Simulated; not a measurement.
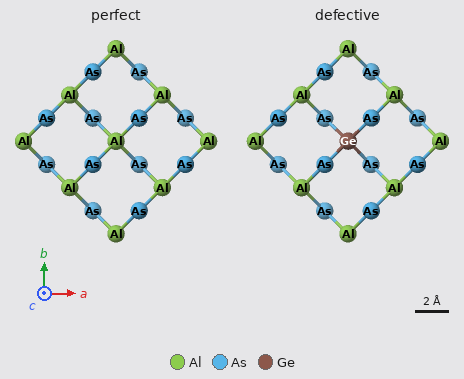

Left: perfect AlAs. Right: the same region with one point defect, after relaxing the atoms in a supercell of 64 sites. The picture is a ball-and-stick view of the atoms within 6.0 Å of one point, in a slice 3.4 Å thick across the line of sight, seen along the c axis.

All numbers below come from DFT, PBEsol, PAW, plane waves. (plane-wave cutoff 420 eV; k-point mesh 1 × 1 × 1; mesh shifted by (0.25, 0.25, 0.25); no spin polarisation) Fermi-Dirac smearing of 0.01 eV. A uniform background neutralises the charged cell. The axes drawn are those of the host's conventional cell.

What kind of defect was made?

Answer. An aluminium atom is replaced by germanium.

The charge state of the cell is +1.

How does the lattice respond?

Answer. In the host the Al atom has 4 As at 2.46 Å; the Ge atom ends with 4 As at 2.46 Å. Of the host's atoms, an aluminium atom moves furthest from its site, by 0.05 Å.

Limits of the set-up: the cell is charged, on a uniform background, and energies carry no finite-size correction.

Run time: the run behind this (64 atoms in its input, 3 SCF iterations) took 5.6 s on one NVIDIA GB300 GPU, with 8 threads of Arm Neoverse V2. The machine was shared, so the time is rough. The program was a development build.
